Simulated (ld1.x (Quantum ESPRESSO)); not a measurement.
# Run report: Ag, pseudopotential generation

System: silver (Ag, Z = 47), core [Ar] 3d10 4s2, reference valence 4p6 4d10 5s0.5 5p0.5, valence charge 17.
Method: PAW potential, LDA (PZ), scalar-relativistic, made with ld1.x (Quantum ESPRESSO) 7.5.

The input:
```
 &input
   title='Ag', zed=47., rel=1, dft='PZ', iswitch=3,
   config='[Kr] 4d10 4f-2 5s0.5 5p0.5',
   nld=4, rlderiv=2.20, eminld=-6.0, emaxld=5.0, deld=0.02
 /
 &inputp
   pseudotype=3, lpaw=.true., tm=.true., lloc=3,
   nlcc=.true., new_core_ps=.true., rcore=1.00,
   which_augfun='BESSEL', rmatch_augfun=1.35,
   file_pseudopw='Ag.UPF', file_wfcaegen='ae.wfc', file_wfcncgen='nc.wfc', file_beta='beta', file_chi='chi', file_wfcusgen='us.wfc'
 /
7
5S  1  0   0.50   0.00  1.70  2.00  0.0
5S  1  0   0.00   0.05  1.70  2.00  0.0
4P  2  1   6.00   0.00  1.45  1.70  0.0
5P  3  1   0.50   0.00  1.45  1.70  0.0
4D  3  2  10.00   0.00  1.55  1.65  0.0
4D  3  2   0.00  -0.05  1.55  1.65  0.0
4F  4  3  -2.00   0.35  1.75  1.75  0.0
 &test
   configts(1)='4p6 4d10 5s0.5 5p0.5'
 /
```

Hardware: 1 CPU thread, shared host.

Run as:
```bash
ld1.x < Ag.in > Ag.out
```

Output:
```
     Program LD1 v.7.5
     --------------------------- All-electron run ----------------------------

     Ag
     scalar relativistic calculation

     atomic number is 47.00
     dft =PZ   lsd =0 sic =0 latt =0  beta=0.20 tr2=1.0E-14
     Exchange-correlation= PZ
                           (   1   1   0   0   0   0   0)
     mesh =1237 r(mesh) =  99.46963 a.u. xmin = -7.00 dx = 0.01250
     1 Ry =  13.60569312 eV, c = 137.03599908

     n l     nl                  e(Ry)          e(Ha)          e(eV)
     1 0     1S 1( 2.00)     -1859.5189      -929.7594    -25300.0433
     2 0     2S 1( 2.00)      -273.9190      -136.9595     -3726.8572
     2 1     2P 1( 6.00)      -245.8680      -122.9340     -3345.2043
     3 0     3S 1( 2.00)       -50.2435       -25.1218      -683.5980
     3 1     3P 1( 6.00)       -41.0299       -20.5149      -558.2400
     4 0     4S 1( 2.00)        -7.0651        -3.5325       -96.1251
     4 1     4P 1( 6.00)        -4.3895        -2.1947       -59.7217
     3 2     3D 1(10.00)       -26.4536       -13.2268      -359.9191
     4 2     4D 1(10.00)        -0.6390        -0.3195        -8.6934
     5 0     5S 1( 0.50)        -0.4005        -0.2003        -5.4492
     5 1     5P 1( 0.50)        -0.1052        -0.0526        -1.4311

     final scf error:  5.7E-15 reached in  26 iterations

     Etot =  -10622.120280 Ry,   -5311.060140 Ha, -144521.308844 eV

     Ekin =   11032.344535 Ry,    5516.172268 Ha,  150102.694175 eV
     Encl =  -25681.947348 Ry,  -12840.973674 Ha, -349420.694415 eV
     Eh   =    4315.656752 Ry,    2157.828376 Ha,   58717.501385 eV
     Exc  =    -288.174219 Ry,    -144.087109 Ha,   -3920.809989 eV

     normalization and overlap integrals

     s(1S/1S) =  1.000000  <r> =   0.0311  <r2> =    0.0013  r(max) =   0.0202
     s(2S/2S) =  1.000000  <r> =   0.1351  <r2> =    0.0215  r(max) =   0.1136
     s(2P/2P) =  1.000000  <r> =   0.1177  <r2> =    0.0169  r(max) =   0.0907
     s(3S/3S) =  1.000000  <r> =   0.3692  <r2> =    0.1559  r(max) =   0.3328
     s(3P/3P) =  1.000000  <r> =   0.3681  <r2> =    0.1574  r(max) =   0.3246
     s(4S/4S) =  1.000000  <r> =   0.9113  <r2> =    0.9423  r(max) =   0.8186
     s(4P/4P) =  1.000000  <r> =   1.0004  <r2> =    1.1497  r(max) =   0.8714
     s(3D/3D) =  1.000000  <r> =   0.3460  <r2> =    0.1427  r(max) =   0.2725
     s(4D/4D) =  1.000000  <r> =   1.4129  <r2> =    2.4807  r(max) =   1.0381
     s(5S/5S) =  1.000000  <r> =   3.0590  <r2> =   10.8749  r(max) =   2.4592
     s(5P/5P) =  1.000000  <r> =   4.8528  <r2> =   28.4163  r(max) =   3.5782

     ------------------------ End of All-electron run ------------------------

     --------------------- Generating PAW atomic setup --------------------

      Generating local pot.: lloc=3, matching radius rcloc =   1.7500

      Computing core charge for nlcc:

       r > 1.01 : true rho core
      Core charge pseudized with two Bessel functions
      Integrated core pseudo-charge :   4.12
      Wfc-us  5S rcutus= 2.013  Estimated cut-off energy=    29.63 Ry
      Wfc-us  5S rcutus= 2.013  Estimated cut-off energy=    10.63 Ry
      Wfc-us  4P rcutus= 1.690  Estimated cut-off energy=    30.15 Ry
      Wfc-us  5P rcutus= 1.690  Estimated cut-off energy=    56.14 Ry
      Wfc-us  4D rcutus= 1.648  Estimated cut-off energy=    42.66 Ry
      Wfc-us  4D rcutus= 1.648  Estimated cut-off energy=    45.76 Ry

     Required augmentation: BESSEL   radius:    1.350000
     Suggested rho cutoff for augmentation:  53.16 Ry

     Estimated PAW energy = -480.484821 Ryd

     The PAW screened D coefficients
     9.51377    -1.00596     0.00000     0.00000     0.00000     0.00000
    -1.00596     0.55234     0.00000     0.00000     0.00000     0.00000
     0.00000     0.00000     1.21930     1.74613     0.00000     0.00000
     0.00000     0.00000     1.74613     0.66498     0.00000     0.00000
     0.00000     0.00000     0.00000     0.00000     0.34375     0.24130
     0.00000     0.00000     0.00000     0.00000     0.24130     0.16971

     The PAW descreened D coefficients (US)
    -0.87061     0.97042     0.00000     0.00000     0.00000     0.00000
     0.97042     0.49004     0.00000     0.00000     0.00000     0.00000
     0.00000     0.00000     6.38915    -0.31511     0.00000     0.00000
     0.00000     0.00000    -0.31511    -0.75994     0.00000     0.00000
     0.00000     0.00000     0.00000     0.00000     3.81407     2.50263
     0.00000     0.00000     0.00000     0.00000     2.50263     1.64076

     ------------------- End of pseudopotential generation -------------------

     --------------------------- All-electron run ----------------------------

     Ag
     scalar relativistic calculation

     atomic number is 47.00
     dft = SLA  PZ   NOGX NOGC   lsd =0 sic =0 latt =0  beta=0.20 tr2=1.0E-14
     Exchange-correlation=  SLA  PZ   NOGX NOGC
                           (   1   1   0   0   0   0   0)
     mesh =1237 r(mesh) =  99.46963 a.u. xmin = -7.00 dx = 0.01250
     1 Ry =  13.60569312 eV, c = 137.03599908

     n l     nl                  e(Ry)          e(Ha)          e(eV)
     1 0     1S 1( 2.00)     -1859.5189      -929.7594    -25300.0433
     2 0     2S 1( 2.00)      -273.9190      -136.9595     -3726.8572
     2 1     2P 1( 6.00)      -245.8680      -122.9340     -3345.2043
     3 0     3S 1( 2.00)       -50.2435       -25.1218      -683.5980
     3 1     3P 1( 6.00)       -41.0299       -20.5149      -558.2400
     4 0     4S 1( 2.00)        -7.0651        -3.5325       -96.1251
     4 1     4P 1( 6.00)        -4.3895        -2.1947       -59.7217
     3 2     3D 1(10.00)       -26.4536       -13.2268      -359.9191
     4 2     4D 1(10.00)        -0.6390        -0.3195        -8.6934
     5 0     5S 1( 0.50)        -0.4005        -0.2003        -5.4492
     5 1     5P 1( 0.50)        -0.1052        -0.0526        -1.4311

     final scf error:  5.7E-15 reached in  26 iterations

     Etot =  -10622.120280 Ry,   -5311.060140 Ha, -144521.308844 eV

     Ekin =   11032.344535 Ry,    5516.172268 Ha,  150102.694175 eV
     Encl =  -25681.947348 Ry,  -12840.973674 Ha, -349420.694415 eV
     Eh   =    4315.656752 Ry,    2157.828376 Ha,   58717.501385 eV
     Exc  =    -288.174219 Ry,    -144.087109 Ha,   -3920.809989 eV

     normalization and overlap integrals

     s(1S/1S) =  1.000000  <r> =   0.0311  <r2> =    0.0013  r(max) =   0.0202
     s(2S/2S) =  1.000000  <r> =   0.1351  <r2> =    0.0215  r(max) =   0.1136
     s(2P/2P) =  1.000000  <r> =   0.1177  <r2> =    0.0169  r(max) =   0.0907
     s(3S/3S) =  1.000000  <r> =   0.3692  <r2> =    0.1559  r(max) =   0.3328
     s(3P/3P) =  1.000000  <r> =   0.3681  <r2> =    0.1574  r(max) =   0.3246
     s(4S/4S) =  1.000000  <r> =   0.9113  <r2> =    0.9423  r(max) =   0.8186
     s(4P/4P) =  1.000000  <r> =   1.0004  <r2> =    1.1497  r(max) =   0.8714
     s(3D/3D) =  1.000000  <r> =   0.3460  <r2> =    0.1427  r(max) =   0.2725
     s(4D/4D) =  1.000000  <r> =   1.4129  <r2> =    2.4807  r(max) =   1.0381
     s(5S/5S) =  1.000000  <r> =   3.0590  <r2> =   10.8749  r(max) =   2.4592
     s(5P/5P) =  1.000000  <r> =   4.8528  <r2> =   28.4163  r(max) =   3.5782

     ------------------------ End of All-electron run ------------------------

     Computing logarithmic derivative in   2.21139

       Warning: n=1, l=0 expected 0 nodes, found 1
       Setting wfc to zero for this iteration
       (This warning will only be printed once per wavefunction)

       Zero norm: self consistency problem; state:  3 (l=  0, j=0.0)
       Zero norm: self consistency problem; state:  3 (l=  0, j=0.0)
       Zero norm: self consistency problem; state:  3 (l=  0, j=0.0)
       Zero norm: self consistency problem; state:  3 (l=  0, j=0.0)
       Zero norm: self consistency problem; state:  3 (l=  0, j=0.0)
       Zero norm: self consistency problem; state:  3 (l=  0, j=0.0)
       Zero norm: self consistency problem; state:  3 (l=  0, j=0.0)
       Zero norm: self consistency problem; state:  3 (l=  0, j=0.0)
       Zero norm: self consistency problem; state:  3 (l=  0, j=0.0)
       Zero norm: self consistency problem; state:  3 (l=  0, j=0.0)
       Zero norm: self consistency problem; state:  3 (l=  0, j=0.0)
       Zero norm: self consistency problem; state:  3 (l=  0, j=0.0)
       Zero norm: self consistency problem; state:  3 (l=  0, j=0.0)
       Zero norm: self consistency problem; state:  3 (l=  0, j=0.0)
       Zero norm: self consistency problem; state:  3 (l=  0, j=0.0)
       Zero norm: self consistency problem; state:  3 (l=  0, j=0.0)
       Zero norm: self consistency problem; state:  3 (l=  0, j=0.0)
       Zero norm: self consistency problem; state:  3 (l=  0, j=0.0)
       Zero norm: self consistency problem; state:  3 (l=  0, j=0.0)
       Zero norm: self consistency problem; state:  3 (l=  0, j=0.0)
       Zero norm: self consistency problem; state:  3 (l=  0, j=0.0)
       Zero norm: self consistency problem; state:  3 (l=  0, j=0.0)
       Zero norm: self consistency problem; state:  3 (l=  0, j=0.0)
       Zero norm: self consistency problem; state:  3 (l=  0, j=0.0)
       Zero norm: self consistency problem; state:  3 (l=  0, j=0.0)
       Zero norm: self consistency problem; state:  3 (l=  0, j=0.0)
       Zero norm: self consistency problem; state:  3 (l=  0, j=0.0)
       Zero norm: self consistency problem; state:  3 (l=  0, j=0.0)
       Zero norm: self consistency problem; state:  3 (l=  0, j=0.0)
       Zero norm: self consistency problem; state:  3 (l=  0, j=0.0)
       Zero norm: self consistency problem; state:  3 (l=  0, j=0.0)
       Zero norm: self consistency problem; state:  3 (l=  0, j=0.0)
       Zero norm: self consistency problem; state:  3 (l=  0, j=0.0)
       Zero norm: self consistency problem; state:  3 (l=  0, j=0.0)
       Zero norm: self consistency problem; state:  3 (l=  0, j=0.0)
       Zero norm: self consistency problem; state:  3 (l=  0, j=0.0)
       Zero norm: self consistency problem; state:  3 (l=  0, j=0.0)

 %%%%%%%%%%%%%%%%%%%%%%%%%%%%%%%%%%%%%%%%%%%%%%%%%%%%%%%%%%%%%%%%%%%%%%%%%%%%%%
     Error in routine run_pseudo (1):
     Errors in PS-KS equation
 %%%%%%%%%%%%%%%%%%%%%%%%%%%%%%%%%%%%%%%%%%%%%%%%%%%%%%%%%%%%%%%%%%%%%%%%%%%%%%

     stopping ...
```

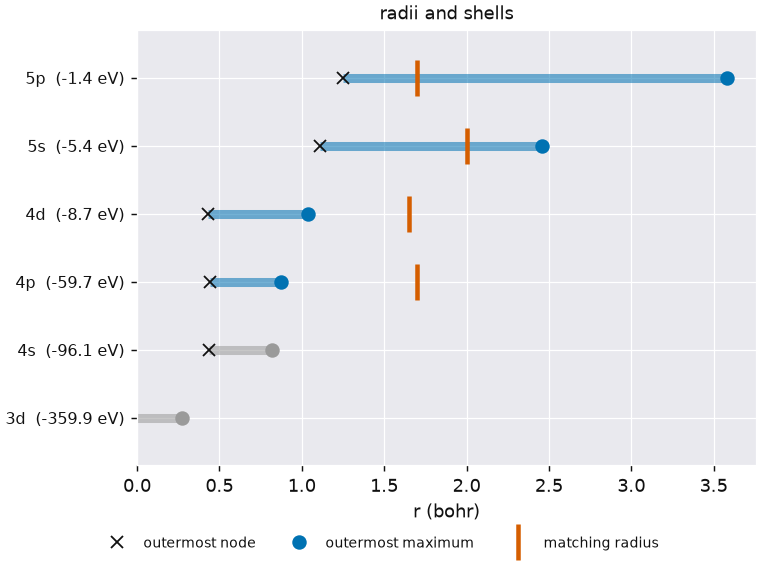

Figure 1. Outer shells of the all-electron reference atom: each bar runs from the outermost node (or the nucleus) to the outermost maximum of u(r); the tick is the radius chosen for the pseudo-wave. Shells without a tick have no pseudo-wave of their own. Levels, nodes and maxima are from ld1.x, scalar-relativistic.

- Radii against the shells: 4p: 1.70 bohr, outside the maximum; 4d: 1.65 bohr, outside the maximum; 5s: 2.00 bohr, between node and maximum; 5p: 1.70 bohr, between node and maximum.

Outcome:

```tsv
quantity	value
outcome	ended with an error
wall time	1.2 s
```

Diagnosis:

The generator stopped with the message “run_pseudo: Errors in PS-KS equation”. In words: the pseudo-atom solver did not find the valence states with the expected number of nodes, which is the usual sign of a ghost state.
